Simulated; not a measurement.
ThP

Input

```
crystal:
  lattice:
    - [0.0, 2.9583761818, 2.9113380006]
    - [2.9583761818, 0.0, 2.9113380006]
    - [2.9583761818, 2.9583761818, 0.0]
  atoms:
    - { symbol: Th, position: [0.5, 0.5, 0.5] }
    - { symbol: P, position: [0.0, 0.0, 0.0] }
basis:
  ecutwfc: 420
kpoints:
  mp_grid: { grid: [14, 14, 14] }
hamiltonian:
  xc: pbe
scf:
  occupations: { method: gaussian, width: 0.15 }
output:
  forces: true
  stress: true
  eigenvalues: true
  write_density: true
  write_potential: true
  elf: true
  volumetric_format: npy
```

Command:

```sh
dft run input.yaml --threads 2 --pin off --max-ram 5120MiB --backend cpu --events-out ev --progress --plain --runs-dir out
```

Below, planes, directions and counts refer to the conventional cell (a = 4.18 Å, b = 4.18 Å, c = 5.82 Å, α = 90.00°, β = 90.00°, γ = 90.00°).

Space group I4/mmm; a generated structure, not necessarily the stable one; built by placing these elements on a known structure type; computed without spin polarisation.

Theory: DFT PBE, scalar-relativistic, plane waves, PAW.

**What can the converged valence pseudo-density and electron localisation function tell about the bonding?**

Th–P (2.91 Å): the density is about 0.31 e/Å³ at the midpoint; the ELF peaks at about 0.80 in the valence shell of P, 0.9 Å from its nucleus, and drops to about 0.25 between the two atoms.
Th–P (2.96 Å): ρ is about 0.28 e/Å³ halfway; the ELF peaks at about 0.80 in the valence shell of P, 0.9 Å from its nucleus, and drops to about 0.25 between the two atoms.

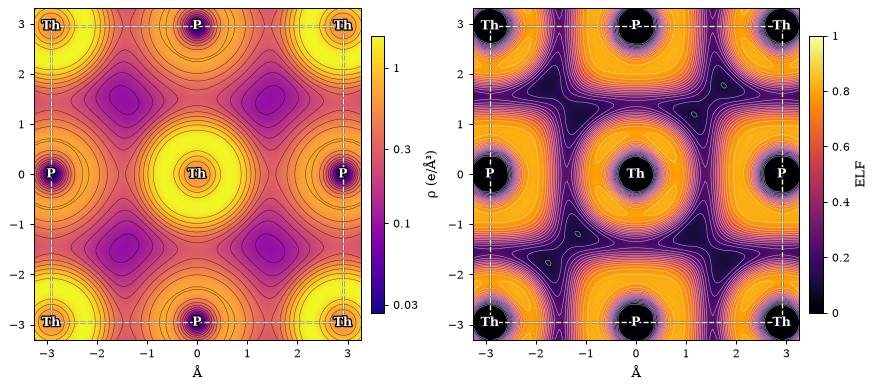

Computed valence pseudo-density and electron localisation function on the (11̄0) plane of the conventional cell, in this order. 

In a PAW calculation such maps are meaningful between the atoms, not at the nuclei.

The PBE single point behind this (2 atoms in its input) took 3.9 s (wall time) on 2 threads of AMD EPYC 9R14 (Zen 4), with a peak memory of 0.51 GiB. The host was shared, so the time is rough. The program was a development build.
